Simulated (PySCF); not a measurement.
# C2H7OPSi: NMR shifts and electronic excitations at several levels of theory, part 2 of 2

PySCF 2.14.0. Atoms count from 0.

## (8) NMR shieldings: PBE0/cc-pVTZ

The job: settings as JSON, then the geometry in Å.

```
{"job": {"kind": "nmr", "xc": "PBE0", "basis": "cc-pVTZ", "pop": true}, "charge": 0, "multiplicity": 1}
C     -1.972883    -0.279715    -0.195948
C     -0.937686     0.567254    -0.242244
Si     0.684462     0.160343     0.586653
O      0.627254    -1.372035     1.249337
P      2.290600     0.235311    -1.013545
H     -1.901787    -1.229081     0.347169
H     -2.930902    -0.065613    -0.682897
H     -1.055140     1.511670    -0.790439
H      0.963158     1.074215     1.729064
H      0.657329    -2.098876     0.619546
H      3.343587     0.596062    -0.118888
H      1.987514     1.587846    -1.362439
```

Level: GIAO PBE0/cc-pVTZ NMR shielding, non-relativistic, gas phase.

The program printed:

```text
coarse grid: 10848 points
cycle   1  E = -786.0640453917  dE =  2.937e-01  |g| = 7.508e-01  |ddm| = 6.392e+00
cycle   2  E = -785.9047643670  dE =  1.593e-01  |g| = 1.189e+00  |ddm| = 2.325e+00
cycle   3  E = -786.1674544932  dE = -2.627e-01  |g| = 1.083e-01  |ddm| = 1.482e+00
cycle   4  E = -786.1696855714  dE = -2.231e-03  |g| = 4.681e-02  |ddm| = 2.224e-01
cycle   5  E = -786.1701860959  dE = -5.005e-04  |g| = 1.534e-02  |ddm| = 8.080e-02
cycle   6  E = -786.1702398520  dE = -5.376e-05  |g| = 4.897e-03  |ddm| = 2.546e-02
cycle   7  E = -786.1702459855  dE = -6.133e-06  |g| = 1.058e-03  |ddm| = 7.984e-03
final grid: 95080 points
cycle   8  E = -786.1727178649  dE = -4.804e-05  |g| = 7.709e-03  |ddm| = 8.385e-02
cycle   9  E = -786.1727100962  dE =  7.769e-06  |g| = 9.637e-03  |ddm| = 2.619e-02
cycle  10  E = -786.1727311568  dE = -2.106e-05  |g| = 1.157e-03  |ddm| = 1.442e-02
cycle  11  E = -786.1727313845  dE = -2.277e-07  |g| = 2.791e-04  |ddm| = 1.724e-03
cycle  12  E = -786.1727314027  dE = -1.827e-08  |g| = 5.031e-05  |ddm| = 4.786e-04
cycle  13  E = -786.1727314033  dE = -5.555e-10  |g| = 1.596e-05  |ddm| = 9.726e-05
converged SCF energy = -786.1727314033

GIAO shielding tensors (ppm)
atom      isotropic    diamagn.    paramagn.     s11        s22        s33       span
  0 C       45.399     254.454    -209.056    -81.862     43.951    174.107    255.969
  1 C       43.113     252.008    -208.895    -76.328     39.297    166.368    242.696
  2 Si     359.961     887.400    -527.438    309.600    345.886    424.397    114.797
  3 O      303.708     378.304     -74.596    270.687    302.814    337.622     66.935
  4 P      592.092     969.380    -377.288    542.319    599.397    634.561     92.242
  5 H       24.925      31.610      -6.685     20.980     23.933     29.862      8.882
  6 H       24.806      29.764      -4.958     21.631     24.489     28.298      6.666
  7 H       24.833      31.088      -6.255     21.674     24.829     27.995      6.321
  8 H       25.402      29.514      -4.112     22.327     24.050     29.829      7.502
  9 H       30.747      32.285      -1.538     23.643     25.922     42.676     19.033
 10 H       29.458      28.786       0.672     24.971     26.622     36.781     11.810
 11 H       29.877      29.910      -0.032     25.058     27.540     37.035     11.978
```

Run time: 56 s. Hardware: 1 thread of Arm Neoverse N1, shared host; peak memory 1 GiB.

Key values: δ C1 144.2, C0 141.9, Si2 0.0, O3 31.1, H6 6.48, H7 6.46 ppm.

## (9) Nuclear shieldings: PBE0/aug-cc-pVDZ

Same as in step 8 but for these lines:

```diff
@@ -1,2 +1,2 @@
-{"job": {"kind": "nmr", "xc": "PBE0", "basis": "cc-pVTZ", "pop": true}, "charge": 0, "multiplicity": 1}
+{"job": {"kind": "nmr", "xc": "PBE0", "basis": "aug-cc-pVDZ", "pop": true}, "charge": 0, "multiplicity": 1}
 C     -1.972883    -0.279715    -0.195948
```

Level: GIAO PBE0/aug-cc-pVDZ NMR shielding, non-relativistic, gas phase.

The program printed:

```text
coarse grid: 10848 points
cycle   1  E = -785.9932813929  dE =  3.324e-01  |g| = 6.963e-01  |ddm| = 8.300e+00
cycle   2  E = -785.8342278382  dE =  1.591e-01  |g| = 1.132e+00  |ddm| = 2.768e+00
cycle   3  E = -786.0898732887  dE = -2.556e-01  |g| = 1.006e-01  |ddm| = 1.595e+00
cycle   4  E = -786.0920341062  dE = -2.161e-03  |g| = 3.990e-02  |ddm| = 3.009e-01
cycle   5  E = -786.0924309304  dE = -3.968e-04  |g| = 1.379e-02  |ddm| = 1.118e-01
cycle   6  E = -786.0924780562  dE = -4.713e-05  |g| = 3.986e-03  |ddm| = 2.996e-02
cycle   7  E = -786.0924825183  dE = -4.462e-06  |g| = 7.151e-04  |ddm| = 8.142e-03
final grid: 95080 points
cycle   8  E = -786.1050220562  dE = -1.913e-05  |g| = 6.535e-03  |ddm| = 1.219e-01
cycle   9  E = -786.1050157390  dE =  6.317e-06  |g| = 8.328e-03  |ddm| = 3.706e-02
cycle  10  E = -786.1050337952  dE = -1.806e-05  |g| = 8.949e-04  |ddm| = 1.869e-02
cycle  11  E = -786.1050339567  dE = -1.616e-07  |g| = 1.428e-04  |ddm| = 1.719e-03
cycle  12  E = -786.1050339613  dE = -4.571e-09  |g| = 3.986e-05  |ddm| = 4.013e-04
cycle  13  E = -786.1050339616  dE = -3.283e-10  |g| = 2.193e-05  |ddm| = 1.245e-04
converged SCF energy = -786.1050339616

GIAO shielding tensors (ppm)
atom      isotropic    diamagn.    paramagn.     s11        s22        s33       span
  0 C       60.091     209.150    -149.060    -58.567     56.111    182.728    241.295
  1 C       56.526     206.038    -149.512    -55.055     50.484    174.147    229.201
  2 Si     415.053     886.964    -471.911    363.934    400.795    480.430    116.496
  3 O      309.391     386.812     -77.421    274.248    306.016    347.911     73.663
  4 P      626.237     966.638    -340.401    581.130    636.169    661.412     80.282
  5 H       24.840      31.453      -6.613     20.995     23.821     29.704      8.709
  6 H       24.763      34.185      -9.422     21.578     24.576     28.136      6.559
  7 H       24.865      35.506     -10.641     21.787     24.941     27.867      6.081
  8 H       25.373      24.787       0.586     22.163     23.861     30.094      7.930
  9 H       31.296      35.189      -3.893     24.168     26.633     43.088     18.920
 10 H       29.472      26.268       3.204     24.871     26.679     36.866     11.994
 11 H       29.921      28.071       1.849     24.967     27.625     37.170     12.203
```

It took 35 s on 1 thread of Arm Neoverse N1, shared host; peak memory 0.89 GiB.

In short: δ C1 138.6, C0 135.0, Si2 1.7, O3 26.5, H6 6.63, H5 6.55 ppm.

## (10) Nuclear shieldings: PBE0/IGLO-III

Same as in step 9 but for these lines:

```diff
@@ -1,2 +1,2 @@
-{"job": {"kind": "nmr", "xc": "PBE0", "basis": "aug-cc-pVDZ", "pop": true}, "charge": 0, "multiplicity": 1}
+{"job": {"kind": "nmr", "xc": "PBE0", "basis": "IGLO-III", "pop": true}, "charge": 0, "multiplicity": 1}
 C     -1.972883    -0.279715    -0.195948
```

Method: GIAO PBE0/IGLO-III NMR shielding, non-relativistic, gas phase.

The program printed:

```text
coarse grid: 10848 points
cycle   1  E = -786.0622587628  dE =  2.511e-01  |g| = 7.689e-01  |ddm| = 2.477e+00
cycle   2  E = -785.8923162800  dE =  1.699e-01  |g| = 1.217e+00  |ddm| = 9.968e-01
cycle   3  E = -786.1657883114  dE = -2.735e-01  |g| = 1.183e-01  |ddm| = 7.196e-01
cycle   4  E = -786.1681926041  dE = -2.404e-03  |g| = 5.293e-02  |ddm| = 1.097e-01
cycle   5  E = -786.1688350608  dE = -6.425e-04  |g| = 1.509e-02  |ddm| = 3.932e-02
cycle   6  E = -786.1688815074  dE = -4.645e-05  |g| = 6.398e-03  |ddm| = 1.198e-02
cycle   7  E = -786.1688915543  dE = -1.005e-05  |g| = 1.131e-03  |ddm| = 3.868e-03
cycle   8  E = -786.1688918732  dE = -3.189e-07  |g| = 2.039e-04  |ddm| = 1.045e-03
final grid: 95080 points
cycle   9  E = -786.1761531809  dE = -7.887e-05  |g| = 6.712e-03  |ddm| = 3.901e-02
cycle  10  E = -786.1761486987  dE =  4.482e-06  |g| = 7.643e-03  |ddm| = 9.356e-03
cycle  11  E = -786.1761618366  dE = -1.314e-05  |g| = 1.204e-03  |ddm| = 5.206e-03
cycle  12  E = -786.1761620406  dE = -2.040e-07  |g| = 4.510e-04  |ddm| = 7.348e-04
cycle  13  E = -786.1761620826  dE = -4.199e-08  |g| = 9.508e-05  |ddm| = 2.957e-04
cycle  14  E = -786.1761620842  dE = -1.643e-09  |g| = 4.213e-05  |ddm| = 6.398e-05
cycle  15  E = -786.1761620847  dE = -4.482e-10  |g| = 6.377e-06  |ddm| = 2.595e-05
converged SCF energy = -786.1761620847

GIAO shielding tensors (ppm)
atom      isotropic    diamagn.    paramagn.     s11        s22        s33       span
  0 C       37.739     254.229    -216.490    -92.775     35.801    170.191    262.965
  1 C       34.127     251.321    -217.194    -89.257     30.102    161.535    250.792
  2 Si     349.608     887.961    -538.353    296.101    338.336    414.386    118.285
  3 O      295.799     386.955     -91.156    261.524    295.749    330.124     68.600
  4 P      579.121     970.033    -390.911    524.141    591.755    621.468     97.327
  5 H       24.967      31.858      -6.891     21.199     23.933     29.768      8.569
  6 H       24.865      29.320      -4.455     21.797     24.549     28.250      6.453
  7 H       24.913      30.783      -5.870     21.759     24.964     28.015      6.256
  8 H       25.369      29.483      -4.114     22.371     24.053     29.682      7.311
  9 H       31.042      32.985      -1.943     24.059     26.433     42.634     18.574
 10 H       29.424      29.857      -0.433     24.907     26.622     36.744     11.837
 11 H       29.829      30.407      -0.578     25.010     27.484     36.994     11.984
```

It took 57 s on 1 thread of Arm Neoverse N1, shared host; peak memory 1 GiB.

This run: δ C1 149.6, C0 146.0, Si2 -4.3, O3 31.4, H6 6.51, H7 6.46 ppm.

## (11) Shielding tensors: PBE0/pcSseg-0

Same as in step 10 but for these lines:

```diff
@@ -1,2 +1,2 @@
-{"job": {"kind": "nmr", "xc": "PBE0", "basis": "IGLO-III", "pop": true}, "charge": 0, "multiplicity": 1}
+{"job": {"kind": "nmr", "xc": "PBE0", "basis": "pcSseg-0", "pop": true}, "charge": 0, "multiplicity": 1}
 C     -1.972883    -0.279715    -0.195948
```

With the program's defaults for keys left out, this is: GIAO PBE0/pcSseg-0 NMR shielding, non-relativistic, gas phase.

The program printed:

```text
coarse grid: 10848 points
cycle   1  E = -784.8246616711  dE =  2.771e-01  |g| = 6.718e-01  |ddm| = 3.416e+00
cycle   2  E = -784.7104053194  dE =  1.143e-01  |g| = 1.031e+00  |ddm| = 2.148e+00
cycle   3  E = -784.9140810385  dE = -2.037e-01  |g| = 9.475e-02  |ddm| = 1.486e+00
cycle   4  E = -784.9160202454  dE = -1.939e-03  |g| = 4.021e-02  |ddm| = 1.806e-01
cycle   5  E = -784.9163944604  dE = -3.742e-04  |g| = 1.491e-02  |ddm| = 5.324e-02
cycle   6  E = -784.9164533273  dE = -5.887e-05  |g| = 2.257e-03  |ddm| = 1.794e-02
cycle   7  E = -784.9164548212  dE = -1.494e-06  |g| = 3.186e-04  |ddm| = 3.400e-03
final grid: 95080 points
cycle   8  E = -784.9602380448  dE = -1.721e-05  |g| = 3.927e-03  |ddm| = 2.196e-02
cycle   9  E = -784.9602375850  dE =  4.598e-07  |g| = 4.132e-03  |ddm| = 1.223e-02
cycle  10  E = -784.9602425044  dE = -4.919e-06  |g| = 2.553e-04  |ddm| = 6.508e-03
cycle  11  E = -784.9602425131  dE = -8.685e-09  |g| = 1.262e-04  |ddm| = 3.995e-04
cycle  12  E = -784.9602425162  dE = -3.064e-09  |g| = 1.634e-05  |ddm| = 1.753e-04
cycle  13  E = -784.9602425163  dE = -5.139e-11  |g| = 9.870e-06  |ddm| = 3.061e-05
converged SCF energy = -784.9602425163

GIAO shielding tensors (ppm)
atom      isotropic    diamagn.    paramagn.     s11        s22        s33       span
  0 C       43.396     257.238    -213.841    -88.706     38.030    180.865    269.571
  1 C       49.561     269.635    -220.074    -70.665     45.669    173.678    244.343
  2 Si     351.071     877.755    -526.684    285.709    337.649    429.854    144.146
  3 O      336.609     395.136     -58.527    263.586    349.123    397.118    133.532
  4 P      635.777     965.753    -329.976    574.504    640.240    692.587    118.083
  5 H       26.347      30.913      -4.566     22.664     25.572     30.805      8.141
  6 H       26.103      28.910      -2.807     22.986     26.081     29.242      6.255
  7 H       26.720      32.353      -5.633     25.016     25.980     29.163      4.147
  8 H       26.378      28.580      -2.202     22.660     23.860     32.614      9.954
  9 H       32.921      30.661       2.260     25.995     28.378     44.391     18.396
 10 H       30.985      30.264       0.721     25.736     27.846     39.373     13.638
 11 H       31.276      29.999       1.277     25.849     28.743     39.236     13.387
```

It took 9.3 s on 1 thread of Arm Neoverse N1, shared host; peak memory 0.43 GiB.

In short: δ C0 150.1, C1 144.0, Si2 -2.5, O3 1.2, H6 6.73, H5 6.48 ppm.

## (12) Excited states and response: HF/def2-SVPD

Same as in step 11 but for these lines:

```diff
@@ -1,2 +1,2 @@
-{"job": {"kind": "nmr", "xc": "PBE0", "basis": "pcSseg-0", "pop": true}, "charge": 0, "multiplicity": 1}
+{"job": {"kind": "uv", "xc": "HF", "basis": "def2-SVPD", "ip": true}, "charge": 0, "multiplicity": 1}
 C     -1.972883    -0.279715    -0.195948
```

With the program's defaults for keys left out, this is: TDDFT HF/def2-SVPD, vertical, gas phase, core orbitals frozen in the response.

The program printed:

```text
final grid: 95080 points
cycle   1  E = -783.9823796359  dE =  3.340e-01  |g| = 5.509e-01  |ddm| = 3.974e+00
cycle   2  E = -784.0528238187  dE = -7.044e-02  |g| = 3.026e-01  |ddm| = 1.218e+00
cycle   3  E = -784.0716025898  dE = -1.878e-02  |g| = 7.039e-02  |ddm| = 4.082e-01
cycle   4  E = -784.0734289412  dE = -1.826e-03  |g| = 1.175e-02  |ddm| = 1.978e-01
cycle   5  E = -784.0735158010  dE = -8.686e-05  |g| = 3.582e-03  |ddm| = 3.983e-02
cycle   6  E = -784.0735255717  dE = -9.771e-06  |g| = 1.426e-03  |ddm| = 1.257e-02
cycle   7  E = -784.0735269640  dE = -1.392e-06  |g| = 3.946e-04  |ddm| = 4.715e-03
cycle   8  E = -784.0735270803  dE = -1.163e-07  |g| = 1.134e-04  |ddm| = 1.357e-03
cycle   9  E = -784.0735270895  dE = -9.190e-09  |g| = 2.550e-05  |ddm| = 4.548e-04
cycle  10  E = -784.0735270902  dE = -6.580e-10  |g| = 7.518e-06  |ddm| = 1.337e-04
converged SCF energy = -784.0735270902

Static polarisability (au): isotropic 79.487, principal 68.464 70.464 99.534

Singlet excitations
state   eV       nm        f      main configurations
  1   6.7143    184.7   0.08145   H->L+1 0.44, H->L+6 0.18
  2   7.0799    175.1   0.09949   H->L 0.41, H->L+1 0.13, H-1->L+1 0.11
  3   7.2559    170.9   0.54640   H-1->L+1 0.41, H->L 0.14
  4   7.5481    164.3   0.00966   H-2->L+1 0.45, H-3->L+1 0.12
  5   7.7802    159.4   0.07102   H-1->L 0.23, H->L+4 0.18, H->L+2 0.16
  6   7.9942    155.1   0.31105   H->L+4 0.24, H-1->L 0.13, H-1->L+1 0.09
  7   8.1537    152.1   0.04719   H->L+2 0.28, H->L+3 0.15, H-1->L 0.13
  8   8.6669    143.1   0.02859   H-2->L 0.40
  9   8.8371    140.3   0.01602   H-1->L+2 0.33, H->L+5 0.08
 10   8.8892    139.5   0.01655   H->L+7 0.19, H->L+9 0.12, H->L+10 0.09

Triplet excitations (Tamm-Dancoff, eV): 3.5190 5.5449 5.6102 6.7215
Vertical ionisation energy (delta-SCF) = 8.6021 eV
```

It took 31 s on 1 thread of Arm Neoverse N1, shared host; peak memory 0.73 GiB.

The orbitals next to the gap, with their largest atomic shares:

```csv
orbital,eV,atoms
HOMO−3,-12.76,"P4 20 %, Si2 18 %, O3 14 %"
HOMO−2,-11.77,"P4 24 %, C1 20 %, Si2 17 %"
HOMO−1,-10.66,"C1 32 %, C0 29 %, P4 19 %"
HOMO,-9.82,"P4 52 %, Si2 14 %, C1 8 %"
LUMO,2.18,"Si2 30 %, O3 18 %, C0 11 %"
LUMO+1,2.78,"C0 23 %, C1 19 %, P4 14 %"
LUMO+2,3.05,"Si2 15 %, C0 12 %, P4 12 %"
```

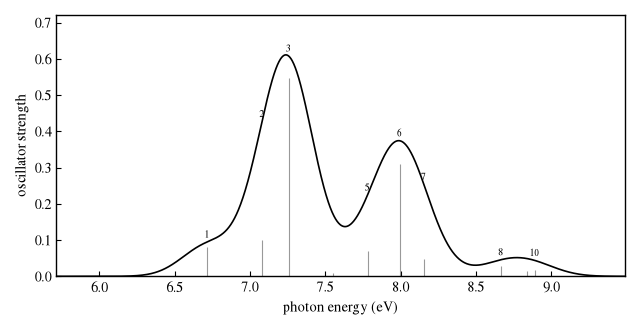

Absorption spectrum from the 10 singlet states computed; above the last one it falls off for lack of states. Lines are broadened to a width of 0.40 eV (Gaussian).

Ground-state properties from the same run:

```csv
property,computed
dipole moment (D),1.27
polarisability (Å³),11.78
HOMO–LUMO gap (eV),12.00
−ε(HOMO) (eV),9.82
```

## (13) Comparing the runs: NMR shifts

Shifts (ppm) of some atoms, chosen among heavy atoms and hydrogens apart, with basis size and wall time:

```csv
run,C0,C1,H8,H9,Si2,O3,P4,functions,time
PBE0/6-31G*,132.1,129.9,6.04,0.47,18.1,15.4,-225.2,92,14 s
"PBE0/6-311+G(2d,p)",141.4,143.9,6.06,0.19,-1.3,28.3,-274.3,193,35 s
PBE0/def2-SVP,135.8,135.7,5.77,0.41,-4.8,26.9,-242.4,113,16 s
PBE0/def2-TZVP,142.9,145.4,6.11,0.35,-3.3,35.1,-281.2,209,41 s
PBE0/cc-pVDZ,136.0,137.0,5.76,0.17,-2.3,25.0,-236.0,113,18 s
PBE0/cc-pVTZ,141.9,144.2,5.89,0.54,0.0,31.1,-272.3,256,56 s
PBE0/aug-cc-pVDZ,135.0,138.6,6.02,0.10,1.7,26.5,-254.2,186,35 s
PBE0/IGLO-III,146.0,149.6,6.01,0.33,-4.3,31.4,-272.4,263,57 s
PBE0/pcSseg-0,150.1,144.0,6.45,-0.09,-2.5,1.2,-354.4,67,9.3 s
```

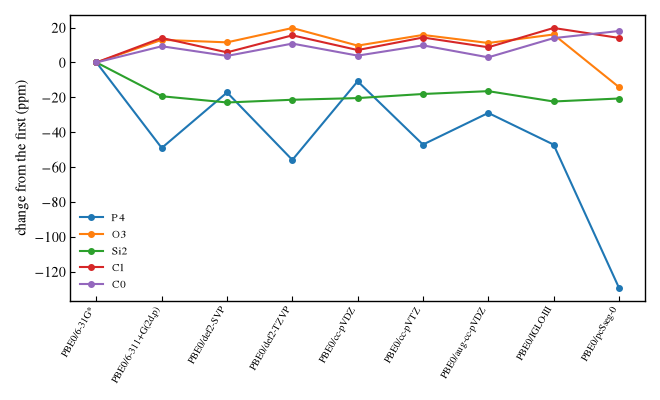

How five of the tabulated atoms move from run to run.

## (14) Results

What follows sums up all 2 parts.

| quantity | value |
| --- | --- |
| point group | C1 |
| rotational constants (main isotopes) | 4.55, 1.92, 1.54 GHz |
| ¹³C shifts against TMS (PBE0/6-31G*) | 132.1, 129.9 ppm |
| ¹H shifts against TMS (PBE0/6-31G*, means over atoms taken as alike) | 6.29, 6.19, 6.07, 6.04, 1.73, 0.47 ppm |
| ²⁹Si shifts against TMS (PBE0/6-31G*) | 18.1 ppm |
| ¹⁷O shifts against H2O (PBE0/6-31G*) | 15.4 ppm |
| ³¹P shifts against H3PO4 (PBE0/6-31G*) | -225.2 ppm |
| lowest singlet (HF/def2-SVPD) | 6.71 eV (185 nm), f = 0.081 |
| brightest single state of those computed | state 3, 7.26 eV, f = 0.546 |
| lowest triplet | 3.52 eV |
| vertical ionisation energy (ΔSCF) | 8.60 eV |
| range of the shift of P4 | -354.4 to -225.2 ppm |

What this shows: Single values in the summary come from the first run of each kind that ended normally (PBE0/6-31G*; HF/def2-SVPD), which need not be the best level. Over 9 steps the energy fell by 0.194 eV; of the close pairs, C0–H5 changed most, 1.049 to 1.096 Å. No frequency check was run at this level, so the end point may be a saddle. At PBE0/6-31G*: Shielding is most anisotropic at C0 (span 233 ppm, paramagnetic term -194 ppm). The lowest singlet, at 6.71 eV, is HOMO→LUMO+1 0.44, HOMO→LUMO+6 0.18 and is bright; of the 10 states computed, the strongest absorption comes from state 3 at 7.26 eV. The lowest triplet lies 3.20 eV below the lowest singlet (triplets in Tamm-Dancoff, singlets in full TDDFT). At HF/def2-SVPD, the highest states lie near or above the ionisation energy, where they hang on the basis. ΔSCF puts the ionisation energy at 8.60 eV, 1.21 eV below −ε(HOMO). Across the 9 runs the shift of P4 moves most, between -354.4 (PBE0/pcSseg-0) and -225.2 ppm (PBE0/6-31G*). Most of that comes from the computed reference, not from the atom's own shielding.
